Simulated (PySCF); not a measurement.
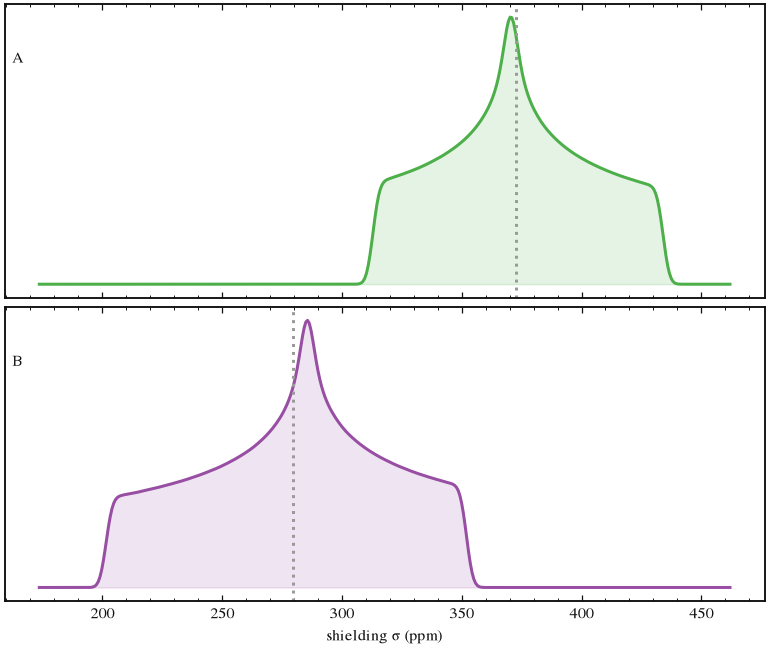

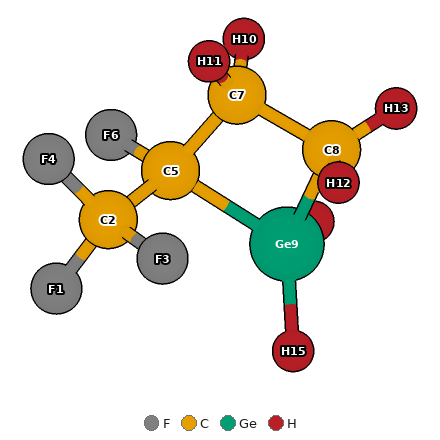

Static powder patterns (¹⁹F) from GIAO shielding tensors of C₄H₆F₄Ge, SMILES FC(F)(F)[C@@]1(F)C[CH2][GeH2]1, singlet, PBE0/pcSseg-1 (IEF-PCM methanol), PySCF, at a PBE0-D3(BJ)/def2-SVP geometry (no frequency check); absolute shielding, one fixed geometry of the isolated molecule without any motion, no dipolar terms. The dotted line is the isotropic value; skew is 3(σiso − σ22)/span.

### The panels belong to F4 and F6. Which is which?

panel A: F6, σ11, σ22, σ33 = 313, 371, 434 ppm, isotropic 373, span 121 ppm, skew 0.05; panel B: F4, σ11, σ22, σ33 = 202, 286, 352 ppm, isotropic 280, span 150 ppm, skew −0.12.

Known limits of this run: relativity, spin-orbit coupling included, is left out, which matters for Ge nuclei and their neighbours; one conformer of a flexible molecule.

Run time: the PBE0/pcSseg-1 NMR shielding run behind this (15 atoms in its input) took 25 s of wall time on one thread of AMD EPYC 9R14, with a peak memory of 1.1 GiB. The host was shared, so the time is rough.
